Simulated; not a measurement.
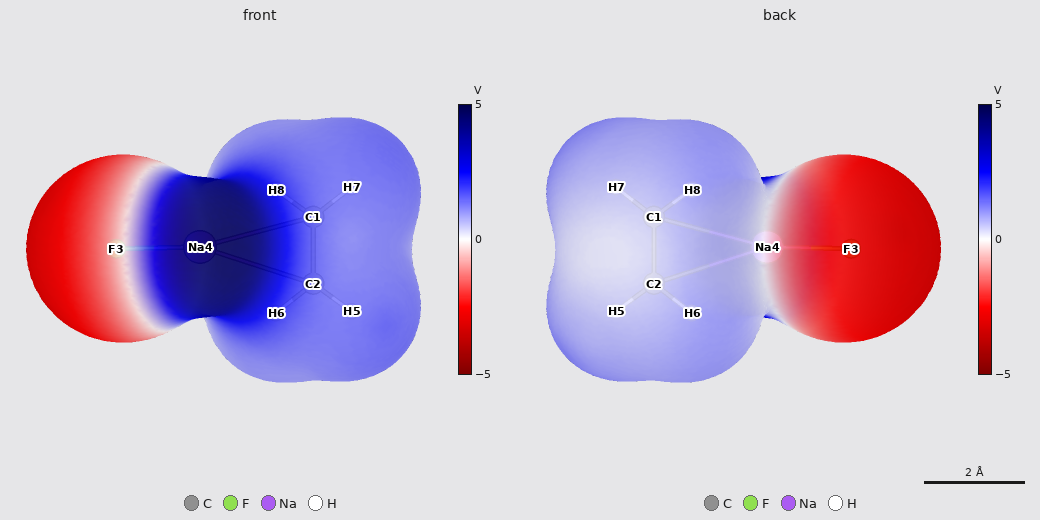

C₂H₄FNa. The molecular electrostatic potential painted on the density surface at 0.001 e/bohr³, seen from the front and from behind; the colour scale runs from red (negative) to blue (positive).

Geometry: B3LYP-D3(BJ)/def2-SVP.

Method: isolated molecule in a Gaussian basis; Kohn-Sham density functional theory, functional PBE0.

Input

```
crystal:
  periodic: [false, false, false]
  atoms:
    - {symbol: C, position_ang: [0.578787, 1.042405, -0.527310]}
    - {symbol: C, position_ang: [1.328252, -0.018927, -0.204518]}
    - {symbol: F, position_ang: [-1.981892, -1.937080, -1.591525]}
    - {symbol: Na, position_ang: [-1.326785, -1.010795, -0.074336]}
    - {symbol: H, position_ang: [1.877900, -0.069935, 0.741173]}
    - {symbol: H, position_ang: [1.436838, -0.867943, -0.889310]}
    - {symbol: H, position_ang: [0.483494, 1.905161, 0.140245]}
    - {symbol: H, position_ang: [0.050505, 1.094858, -1.486336]}
basis:
  gaussian:
    orbitals: def2-TZVPD
hamiltonian:
  xc: pbe0
output: {forces: true, orbitals: {seedname: orbitals}}
```

Command:

```sh
dft run input.yaml --threads 1 --pin off --max-ram 2610MiB --events-out events.jsonl --progress --plain --runs-dir runs
```

Which sites attract a positive test charge, and which a negative one?

Answer. A positive charge is drawn to the negative regions and a negative charge to the positive ones. The most negative region (about −3.3 V) lies over F3, the most positive (about +4.7 V) over Na4.

The run behind this (8 atoms in its input) took 10 s (wall time) on one thread of Arm Neoverse V1. The host was shared, so the time is rough. The program was a development build.
